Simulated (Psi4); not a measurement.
**SVWN-RPA/def2-TZVP (density fitting, core potential) run of CdNH2F (SMILES [NH2][Cd][F])**

Aim: the energy difference between two shapes of CdNH2F at SVWN-RPA/def2-TZVP (density fitting, core potential), from 2 runs. 

Program for the calculation: Psi4 1.11.

3 further runs of the same task are left out: 1 that didn't finish, 2 set aside as unsound or not needed.

## 1. The structure to begin with

CdNH2F: 5 atoms, total charge 0, spin state singlet. As SMILES, `[NH2][Cd][F]`. Geometry: relaxed at PBE0-D4/def2-TZVP.

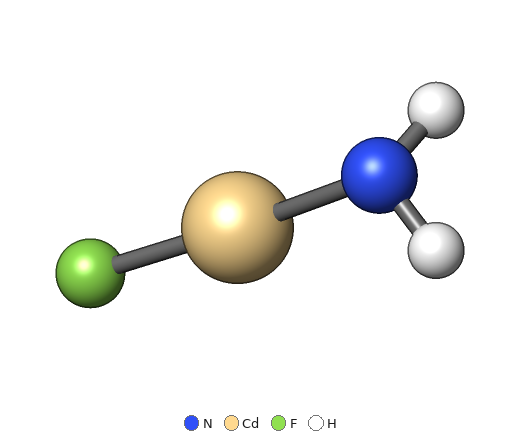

Viewed from a chosen angle; nitrogen blue, cadmium orange, fluorine green, hydrogen white.

## 2. The charge distribution at SVWN-RPA/def2-TZVP (density fitting, core potential)

cdfh2n.dat

```
memory 1600 mb

molecule geom {
  N     -0.333400     0.922000    -0.346300
  Cd     0.604700    -0.740300     0.245400
  F      1.652200    -2.274900     0.787100
  H     -0.955600     0.728600    -1.123800
  H     -0.917900     1.290800     0.396200
}

set {
  basis     def2-TZVP
  reference rks
}

result, w = energy('svwn', return_wfn=True)
oeprop(w, 'DIPOLE', 'QUADRUPOLE', 'MULLIKEN_CHARGES')
```

The run is started by

```console
$ psi4 -i cdfh2n.dat -o cdfh2n.out -n 1
```

cdfh2n.out (excerpt; [...] marks lines left out):

```text
[...]
    !!!  WARNING: ECP capability is in beta. Please check occupations closely.  !!!
[...]
  Running in c1 symmetry.
[...]
  Nuclear repulsion =  112.883639592005480
[...]
  Multiplicity = 1
[...]
  Nalpha       = 19
  Nbeta        = 19
[...]
    Number of basis functions: 114
[...]
   @DF-RKS iter   1:  -322.41839591728132   -4.52777e-01   1.07130e-02 ADIIS/DIIS
[...]
   @DF-RKS iter  10:  -323.02389561355767   -1.87280e-08   7.90693e-07 DIIS
[...]
    Orbital Energies [Eh]
    ---------------------
    Doubly Occupied:
       1A    -24.042748     2A    -13.880589     3A     -4.031662
       4A     -2.583488     5A     -2.581506     6A     -2.580225
       7A     -0.999278     8A     -0.780827     9A     -0.529739
      10A     -0.518219    11A     -0.510029    12A     -0.504967
      13A     -0.504912    14A     -0.438781    15A     -0.352807
      16A     -0.347768    17A     -0.312429    18A     -0.311795
      19A     -0.252159
[...]
  @DF-RKS Final Energy:  -323.02389561355767
   => Energetics <=
    Nuclear Repulsion Energy =            112.8836395920054798
    One-Electron Energy =                -737.0108105945546413
    Two-Electron Energy =                 333.9492236238359055
    DFT Exchange-Correlation Energy =     -32.8459482348443856
    Empirical Dispersion Energy =           0.0000000000000000
    VV10 Nonlocal Energy =                  0.0000000000000000
    Total Energy =                       -323.0238956135576700
[...]
 Multipole Moments:
 ------------------------------------------------------------------------------------
     Multipole            Electronic (a.u.)      Nuclear  (a.u.)        Total (a.u.)
 ------------------------------------------------------------------------------------
 L = 1.  Multiply by 2.5417464519 to convert [e a0] to [Debye]
 Dipole X            :          1.1887525           -2.1833674           -0.9946149
 Dipole Y            :         -3.0021098            3.6366138            0.6345039
 Dipole Z            :          1.0815785           -1.2916126           -0.2100341
 Magnitude           :                                                    1.1983190
 L = 2.  Multiply by 1.3450342976 to convert [e a0^2] to [Debye ang]
 Quadrupole XX       :        -97.2438409           74.3574467          -22.8863942
 Quadrupole XY       :        111.2600358         -110.0549100            1.2051258
[...]
  Mulliken Charges: (a.u.)
   Center  Symbol    Alpha    Beta     Spin     Total
       1     N     3.88470  3.88470  0.00000 -0.76940
       2    CD     9.61597  9.61597  0.00000  0.76806
       3     F     4.75351  4.75351  0.00000 -0.50701
       4     H     0.37291  0.37291  0.00000  0.25418
       5     H     0.37292  0.37292  0.00000  0.25417
   Total alpha = 19.00000, Total beta = 19.00000, Total charge =  0.00000
    Psi4 run time: 0:00:06.29
```

It took 8.4 s on 1 thread of AMD EPYC 7R43 (Zen 3), shared host; peak memory 0.31 GiB.

Atomic charges (e):

```csv
atom,Mulliken
N1,-0.769
Cd2,+0.768
F3,-0.507
H4,+0.254
H5,+0.254
```

## 3. The distorted shape at the same level

input.in

```
memory 1600 MB

molecule {
  0 1
  N     -0.344779     0.998892    -0.459184
  Cd     0.535336    -0.765344     0.199049
  F      1.617203    -2.212858     0.770393
  H     -0.913588     0.726408    -1.059357
  H     -0.910400     1.394268     0.324824
}

set basis def2-TZVP
set reference rks

result, w = energy("svwn", return_wfn=True)
oeprop(w, "DIPOLE", "QUADRUPOLE", "MULLIKEN_CHARGES", title="SVWN")
```

The run is started by

```console
$ psi4 -n 1 input.in input.out
```

input.out (excerpt; [...] marks lines left out):

```text
[...]
    !!!  WARNING: ECP capability is in beta. Please check occupations closely.  !!!
[...]
  Running in c1 symmetry.
[...]
  Nuclear repulsion =  113.072915571013695
[...]
  Multiplicity = 1
[...]
  Nalpha       = 19
  Nbeta        = 19
[...]
    Number of basis functions: 114
[...]
   @DF-RKS iter   1:  -322.34445702394675   -3.91196e-01   1.10546e-02 ADIIS/DIIS
[...]
   @DF-RKS iter  11:  -322.99419030002235   -1.00814e-08   2.12941e-07 DIIS
[...]
  @DF-RKS Final Energy:  -322.99419030002235
   => Energetics <=
    Nuclear Repulsion Energy =            113.0729155710136951
    One-Electron Energy =                -737.1995081883923149
    Two-Electron Energy =                 334.0293435977862373
    DFT Exchange-Correlation Energy =     -32.8969412804299992
    Empirical Dispersion Energy =           0.0000000000000000
    VV10 Nonlocal Energy =                  0.0000000000000000
    Total Energy =                       -322.9941903000223533
[...]
 Multipole Moments:
 ------------------------------------------------------------------------------------
     Multipole            Electronic (a.u.)      Nuclear  (a.u.)        Total (a.u.)
 ------------------------------------------------------------------------------------
 L = 1.  Multiply by 2.5417464519 to convert [e a0] to [Debye]
 Dipole X            :          0.2459922           -1.2739663           -1.0279741
 Dipole Y            :         -4.7511993            5.1925265            0.4413272
 Dipole Z            :          1.2387200           -1.3694665           -0.1307465
 Magnitude           :                                                    1.1263193
 L = 2.  Multiply by 1.3450342976 to convert [e a0^2] to [Debye ang]
 Quadrupole XX       :        -94.9130633           71.9406002          -22.9724631
 Quadrupole XY       :        109.5784118         -108.3782368            1.2001750
[...]
  Mulliken Charges: (a.u.)
   Center  Symbol    Alpha    Beta     Spin     Total
       1     N     3.85371  3.85371  0.00000 -0.70743
       2    CD     9.62862  9.62862  0.00000  0.74276
       3     F     4.75494  4.75494  0.00000 -0.50988
       4     H     0.38839  0.38839  0.00000  0.22323
       5     H     0.37434  0.37434  0.00000  0.25133
   Total alpha = 19.00000, Total beta = 19.00000, Total charge =  0.00000
    Psi4 run time: 0:00:06.98
```

Run time: 9.3 s. Hardware: 1 thread of AMD EPYC 7R43 (Zen 3), shared host; peak memory 0.3 GiB.

Atomic charges (e):

```csv
atom,Mulliken
N1,-0.707
Cd2,+0.743
F3,-0.510
H4,+0.223
H5,+0.251
```

## 4. What came out

At SVWN-RPA/def2-TZVP (density fitting, core potential):

| quantity | value |
| --- | --- |
| first shape: total energy | -323.02390 Eh |
| first shape: dipole moment | 3.05 D |
| first shape: HOMO energy | -6.86 eV |
| first shape: LUMO energy | -2.97 eV |
| first shape: HOMO–LUMO gap | 3.89 eV |
| distorted shape: total energy | -322.99419 Eh |
| distorted shape: dipole moment | 2.86 D |
| distorted shape: HOMO energy | -7.00 eV |
| distorted shape: LUMO energy | -3.14 eV |
| distorted shape: HOMO–LUMO gap | 3.86 eV |
| energy change with the atoms displaced | 0.808 eV |

**Reading.** With the atoms displaced the energy rises by 0.81 eV (78.0 kJ/mol). The first shape isn't relaxed at this level, so the change isn't measured from a minimum. Mulliken charges (first shape) run from -0.77 on N1 to +0.77 on Cd2; they depend strongly on the basis. Mulliken charges (distorted shape) run from -0.71 on N1 to +0.74 on Cd2; they depend strongly on the basis.
